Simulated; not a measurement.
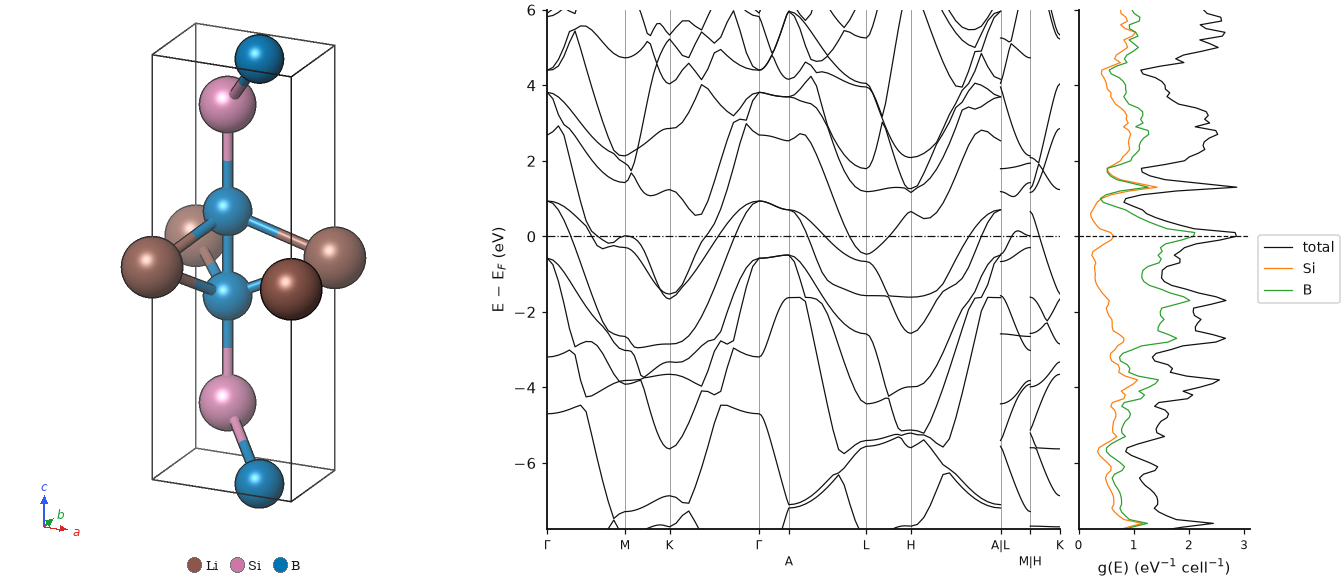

What does this figure show?

Band structure and density of states of LiSi₂B₃, space group P-6m2 (No. 187), 6 atoms in the cell, beside the structure. Computed with an electronic-structure code: DFT PBE, scalar-relativistic, plane waves, PAW, no spin polarisation, 12×12×6 k mesh, 420 eV cutoff. Energies are counted from the Fermi level. The partial curves are projected on Löwdin-orthogonalised atomic shells.

A metal: 3 bands cross the Fermi level along this path. At K the nearest levels lie 1.53 eV below and 1.24 eV above the Fermi level. The density of states at the Fermi level is about 2.5 per eV and cell (mean within 0.25 eV), or 0.42 per atom. By projected weight, the states within 0.3 eV of the Fermi level are B (80 %) and Si (20 %).

The structure is an invented one, so it need not be a known or stable phase.

Cost: the PBE single point behind this (6 atoms in its input) took 82 s of wall time on one thread of AMD EPYC 9R45 (Zen 5), with a peak memory of 0.48 GiB. The host was shared with other jobs. The program was a development build.
